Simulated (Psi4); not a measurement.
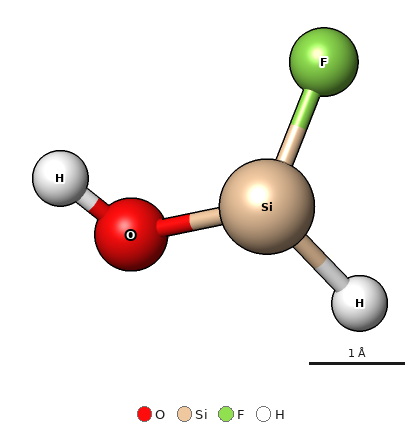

Fig. 1: The input geometry (ball-and-stick view, seen on its broad side).

**Frequency calculation of SiH2OF**

The run: frequency calculation of SiH2OF, multiplicity 2. Method and program: BP86/cc-pVDZ, UKS (Psi4 1.11).

The geometry was optimised with BP86/cc-pVDZ.

## Input file (fh2osi_ase.py)
```python
import numpy as np
from ase.calculators.psi4 import Psi4
from ase.io import read
from ase.vibrations import Vibrations

mol = read('fh2osi.xyz')
calc = Psi4(atoms=mol, method='bp86', basis='cc-pVDZ', memory='1600MB', num_threads=1, charge=0, multiplicity=2, label='calc', reference='uks')
mol.calc = calc

vib = Vibrations(mol, delta=0.005)
vib.run()
vib.summary()
```

## File fh2osi.xyz
```
5
FH2OSi
O     -0.610896    -0.945220    -0.295521
Si     0.322230     0.195654     0.545855
F      0.287465     1.675179    -0.232937
H     -1.566049    -0.738948    -0.339964
H      1.735212    -0.348707     0.436317
```

Command:
```bash
python fh2osi_ase.py
```

## The program's output
```
gradient() will perform analytic gradient computation.

   => Loading Basis Set <=

    Name: CC-PVDZ
    Role: ORBITAL
    Keyword: BASIS

         ---------------------------------------------------------
                                   SCF
                              UKS Reference
                        1 Threads,   1525 MiB Core
         ---------------------------------------------------------

  ==> Geometry <==

    Molecular point group: c1
    Full point group: C1

    Geometry (in Angstrom), charge = 0, multiplicity = 2:

       Center              X                  Y                   Z               Mass
    ------------   -----------------  -----------------  -----------------  -----------------
         O           -0.685922102100    -1.269669554238    -0.391252961258    15.994914619570
         SI           0.247203897900    -0.128795554238     0.450123038742    27.976926534650
         F            0.212438897900     1.350729445762    -0.328668961258    18.998403162730
         H           -1.641075102100    -1.063397554238    -0.435695961258     1.007825032230
         H            1.660185897900    -0.673156554238     0.345585038742     1.007825032230

  Running in c1 symmetry.

  Rotational constants: A =      0.87570  B =      0.23637  C =      0.19472 [cm^-1]
  Rotational constants: A =  26252.77779  B =   7086.05811  C =   5837.50656 [MHz]
  Nuclear repulsion =  106.232700494508407

  Charge       = 0
  Multiplicity = 2
  Electrons    = 33
  Nalpha       = 17
  Nbeta        = 16

  ==> Algorithm <==

  SCF Algorithm Type is DF.
  DIIS enabled.
  MOM disabled.
  Fractional occupation disabled.
  Guess Type is SAD.
  Energy threshold   = 1.00e-08
  Density threshold  = 1.00e-08
  Integral threshold = 1.00e-12

  ==> Primary Basis <==

  Basis Set: CC-PVDZ
    Blend: CC-PVDZ
    Number of shells: 26
    Number of basis functions: 56
    Number of Cartesian functions: 59
    Spherical Harmonics?: true
    Max angular momentum: 2

  ==> DFT Potential <==

   => LibXC <=

    Version 7.1.2

   => Composite Functional: BP86 <=

    BP86 GGA Exchange-Correlation Functional

    Deriv               =              1
    GGA                 =           TRUE
    Meta                =          FALSE

    Exchange Hybrid     =          FALSE
    MP2 Hybrid          =          FALSE

   => Exchange Functionals <=

    1.0000     XC_GGA_X_B88

   => Correlation Functionals <=

    1.0000     XC_GGA_C_P86

   => LibXC Density Thresholds  <==

    XC_GGA_C_P86:  1.00E-15
    XC_GGA_X_B88:  1.00E-15

   => Molecular Quadrature <=

    Radial Scheme          =       TREUTLER
    Pruning Scheme         =           NONE
    Nuclear Scheme         =       TREUTLER

    Blocking Scheme        =         OCTREE
    BS radius alpha        =              1
    Pruning alpha          =              1
    Radial Points          =             75
    Spherical Points       =            302
    Total Points           =         109040
    Total Blocks           =            862
    Max Points             =            256
    Max Functions          =             56
    Weights Tolerance      =       1.00E-15

   => Loading Basis Set <=

    Name: (CC-PVDZ AUX)
    Role: JKFIT
    Keyword: DF_BASIS_SCF

  ==> Integral Setup <==

  DFHelper Memory: AOs need 0.008 GiB; user supplied 0.967 GiB.
  SCF_SUBTYPE=INCORE selected. In-core MEM_DF algorithm will be used.
  Using in-core AOs.

  ==> MemDFJK: Density-Fitted J/K Matrices <==

    J tasked:                   Yes
    K tasked:                    No
    wK tasked:                   No
    Memory [MiB]:               990
    Algorithm:                 Core
    Schwarz Cutoff:           1E-12
    Mask sparsity (%):       0.0000
    Fitting Condition:        1E-10

   => Auxiliary Basis Set <=

  Basis Set: (CC-PVDZ AUX)
    Blend: CC-PVDZ-JKFIT
    Number of shells: 102
    Number of basis functions: 298
    Number of Cartesian functions: 342
    Spherical Harmonics?: true
    Max angular momentum: 3

  Cached 100.0% of DFT collocation blocks in 0.150 [GiB].

  Minimum eigenvalue in the overlap matrix is 2.8964104025E-02.
  Reciprocal condition number of the overlap matrix is 7.8959281357E-03.
    Using symmetric orthogonalization.

  ==> Pre-Iterations <==

  SCF Guess: Superposition of Atomic Densities via on-the-fly atomic UHF (no occupation information).

   -------------------------
    Irrep   Nso     Nmo
   -------------------------
     A         56      56
   -------------------------
    Total      56      56
   -------------------------

  ==> Iterations <==

                           Total Energy        Delta E     RMS |[F,P]|

   @DF-UKS iter SAD:  -465.34598651920464   -4.65346e+02   0.00000e+00
   @DF-UKS iter   1:  -465.61766217352402   -2.71676e-01   1.34202e-02 ADIIS/DIIS
   @DF-UKS iter   2:  -464.20069765579814    1.41696e+00   3.27907e-02 ADIIS/DIIS
   @DF-UKS iter   3:  -465.79363981307728   -1.59294e+00   5.23629e-03 ADIIS/DIIS
   @DF-UKS iter   4:  -465.81124845810962   -1.76086e-02   3.85162e-03 ADIIS/DIIS
   @DF-UKS iter   5:  -465.82678830272999   -1.55398e-02   5.72028e-04 ADIIS/DIIS
   @DF-UKS iter   6:  -465.82736101244325   -5.72710e-04   1.17595e-04 ADIIS/DIIS
   @DF-UKS iter   7:  -465.82738219035821   -2.11779e-05   1.59010e-05 DIIS
   @DF-UKS iter   8:  -465.82738273972689   -5.49369e-07   4.48939e-06 DIIS
   @DF-UKS iter   9:  -465.82738278655785   -4.68310e-08   1.23767e-06 DIIS
   @DF-UKS iter  10:  -465.82738279029377   -3.73592e-09   3.39969e-07 DIIS
   @DF-UKS iter  11:  -465.82738279049181   -1.98042e-10   5.25635e-08 DIIS
   @DF-UKS iter  12:  -465.82738279049903   -7.21911e-12   1.69498e-08 DIIS
   @DF-UKS iter  13:  -465.82738279049977   -7.38964e-13   3.66944e-09 DIIS
  Energy and wave function converged.

  ==> Post-Iterations <==

   Electrons on quadrature grid:
      Nalpha   =   16.9999919140 ; deviation = -8.086e-06
      Nbeta    =   15.9999913226 ; deviation = -8.677e-06
      Ntotal   =   32.9999832365 ; deviation = -1.676e-05

   @Spin Contamination Metric:   1.458806068E-03
   @S^2 Expected:                7.500000000E-01
   @S^2 Observed:                7.514588061E-01
   @S   Expected:                5.000000000E-01
   @S   Observed:                5.000000000E-01

    Orbital Energies [Eh]
    ---------------------

    Alpha Occupied:

       1A    -65.543721     2A    -24.284030     3A    -18.812859
       4A     -5.126180     5A     -3.539315     6A     -3.538994
       7A     -3.536205     8A     -1.066965     9A     -0.930047
      10A     -0.517962    11A     -0.440164    12A     -0.379524
      13A     -0.363771    14A     -0.354590    15A     -0.325307
      16A     -0.297496    17A     -0.190390

    Alpha Virtual:

      18A     -0.007801    19A      0.002544    20A      0.054009
      21A      0.081480    22A      0.230039    23A      0.250382
      24A      0.303774    25A      0.310637    26A      0.320852
      27A      0.343070    28A      0.402937    29A      0.449797
      30A      0.552388    31A      0.643538    32A      0.718247
      33A      0.905315    34A      0.940318    35A      1.043334
      36A      1.163686    37A      1.170676    38A      1.195835
      39A      1.261866    40A      1.338091    41A      1.400402
      42A      1.415533    43A      1.749132    44A      1.816174
      45A      1.986522    46A      2.120338    47A      2.560650
      48A      2.710338    49A      2.783596    50A      2.887446
      51A      3.468108    52A      3.476137    53A      3.490979
      54A      3.511165    55A      3.527934    56A      3.696023

    Beta Occupied:

       1A    -65.541444     2A    -24.281734     3A    -18.810020
       4A     -5.123273     5A     -3.537143     6A     -3.534617
       7A     -3.532233     8A     -1.062437     9A     -0.924361
      10A     -0.511369    11A     -0.433466    12A     -0.373172
      13A     -0.354551    14A     -0.343646    15A     -0.317477
      16A     -0.292723

    Beta Virtual:

      17A     -0.130578    18A      0.004174    19A      0.018893
      20A      0.073698    21A      0.088693    22A      0.238949
      23A      0.282916    24A      0.311501    25A      0.328514
      26A      0.342640    27A      0.367865    28A      0.431813
      29A      0.478958    30A      0.556898    31A      0.656323
      32A      0.737076    33A      0.911505    34A      0.948216
      35A      1.047783    36A      1.167708    37A      1.176778
      38A      1.200810    39A      1.264539    40A      1.344932
      41A      1.414975    42A      1.431353    43A      1.753697
      44A      1.834391    45A      1.989161    46A      2.125292
      47A      2.569181    48A      2.718437    49A      2.787650
      50A      2.893801    51A      3.472244    52A      3.480502
      53A      3.493623    54A      3.517789    55A      3.531637
      56A      3.701384

    Final Occupation by Irrep:
              A
    DOCC [    16 ]
    SOCC [     1 ]
    NA   [    17 ]
    NB   [    16 ]

  @DF-UKS Final Energy:  -465.82738279049977

   => Energetics <=

    Nuclear Repulsion Energy =            106.2327004945084070
    One-Electron Energy =                -856.8437742297403474
    Two-Electron Energy =                 325.5353750836064819
    DFT Exchange-Correlation Energy =     -40.7516841388743245
    Empirical Dispersion Energy =           0.0000000000000000
    VV10 Nonlocal Energy =                  0.0000000000000000
    Total Energy =                       -465.8273827904997688

  UHF NO Occupations:
  HONO-2 :   15  A 1.9999065
  HONO-1 :   16  A 1.9994764
  HONO-0 :   17  A 1.0000000
  LUNO+0 :   18  A 0.0005236
  LUNO+1 :   19  A 0.0000935
  LUNO+2 :   20  A 0.0000652
  LUNO+3 :   21  A 0.0000264

Computation Completed

Properties will be evaluated at   0.000000,   0.000000,   0.000000 [a0]

Properties computed using the SCF density matrix

 Multipole Moments:

 ------------------------------------------------------------------------------------
     Multipole            Electronic (a.u.)      Nuclear  (a.u.)        Total (a.u.)
 ------------------------------------------------------------------------------------

 L = 1.  Multiply by 2.5417464519 to convert [e a0] to [Debye]
 Dipole X            :         -0.2967837           -0.1803958           -0.4771795
 Dipole Y            :          2.6796418           -2.9110915           -0.2314497
 Dipole Z            :          0.0387215            0.2335083            0.2722298
 Magnitude           :                                                    0.5961362

 ------------------------------------------------------------------------------------

	total time  =          4 seconds =       0.07 minutes

         ------------------------------------------------------------
                                   SCF GRAD
         ------------------------------------------------------------

  ==> Geometry <==

    Molecular point group: c1
    Full point group: C1

    Geometry (in Angstrom), charge = 0, multiplicity = 2:

       Center              X                  Y                   Z               Mass
    ------------   -----------------  -----------------  -----------------  -----------------
         O           -0.685922102100    -1.269669554238    -0.391252961258    15.994914619570
         SI           0.247203897900    -0.128795554238     0.450123038742    27.976926534650
         F            0.212438897900     1.350729445762    -0.328668961258    18.998403162730
         H           -1.641075102100    -1.063397554238    -0.435695961258     1.007825032230
         H            1.660185897900    -0.673156554238     0.345585038742     1.007825032230

  Nuclear repulsion =  106.232700494508407

  ==> Basis Set <==

  Basis Set: CC-PVDZ
    Blend: CC-PVDZ
    Number of shells: 26
    Number of basis functions: 56
    Number of Cartesian functions: 59
    Spherical Harmonics?: true
    Max angular momentum: 2

  ==> DFJKGrad: Density-Fitted SCF Gradients <==

    Gradient:                    1
    J tasked:                  Yes
    K tasked:                   No
    wK tasked:                  No
    Integrals threads:           1
    Memory [MiB]:             1144
    Schwarz Cutoff:          1E-12
    Fitting Condition:       1E-10

   => Auxiliary Basis Set <=

  Basis Set: (CC-PVDZ AUX)
    Blend: CC-PVDZ-JKFIT
    Number of shells: 102
    Number of basis functions: 298
    Number of Cartesian functions: 342
    Spherical Harmonics?: true
    Max angular momentum: 3

  ==> DFT Potential <==

   => LibXC <=

    Version 7.1.2

   => Composite Functional: BP86 <=

    BP86 GGA Exchange-Correlation Functional

    Deriv               =              1
    GGA                 =           TRUE
    Meta                =          FALSE

    Exchange Hybrid     =          FALSE
    MP2 Hybrid          =          FALSE

   => Exchange Functionals <=

    1.0000     XC_GGA_X_B88

   => Correlation Functionals <=

    1.0000     XC_GGA_C_P86

   => LibXC Density Thresholds  <==

    XC_GGA_C_P86:  1.00E-15
    XC_GGA_X_B88:  1.00E-15

   => Molecular Quadrature <=

    Radial Scheme          =       TREUTLER
    Pruning Scheme         =           NONE
    Nuclear Scheme         =       TREUTLER

    Blocking Scheme        =         OCTREE
    BS radius alpha        =              1
    Pruning alpha          =              1
    Radial Points          =             75
    Spherical Points       =            302
    Total Points           =         109040
    Total Blocks           =            862
    Max Points             =            256
    Max Functions          =             56
    Weights Tolerance      =       1.00E-15

  -Total Gradient:
     Atom            X                  Y                   Z
    ------   -----------------  -----------------  -----------------
       1       -0.000092710882    -0.000021152132     0.000003932610
       2        0.000228614931    -0.000097599201    -0.000219070474
       3       -0.000110626966     0.000056381636     0.000093196900
       4        0.000000139510    -0.000109875976     0.000121574865
       5       -0.000174319726    -0.000054900644     0.000159892367

	total time  =          1 seconds =       0.02 minutes
```

## Standard output
```
---------------------
  #    meV     cm^-1
---------------------
  0    1.8i     14.2i
  1    0.6i      5.2i
  2    0.5i      4.2i
  3    0.3i      2.3i
  4    0.7       5.9
  5    1.0       7.9
  6   29.5     237.8
  7   38.8     312.6
  8   82.0     661.2
  9   89.2     719.5
 10   95.7     772.1
 11  106.8     861.2
 12  108.7     876.8
 13  255.2    2058.7
 14  457.9    3693.1
---------------------
Zero-point energy: 0.633 eV
```

## Results in brief

| quantity | value |
| --- | --- |
| outcome | converged |
| total energy | −465.827384 hartree |
| basis functions | 56 |
| ⟨S²⟩ | 0.751 |
| dipole moment | 1.52 D |
| hardware | 1 thread of Intel Xeon (Sapphire Rapids), 32 GiB of memory available, shared host |
| wall time | 2.4 min |
| peak memory | 0.88 GiB |
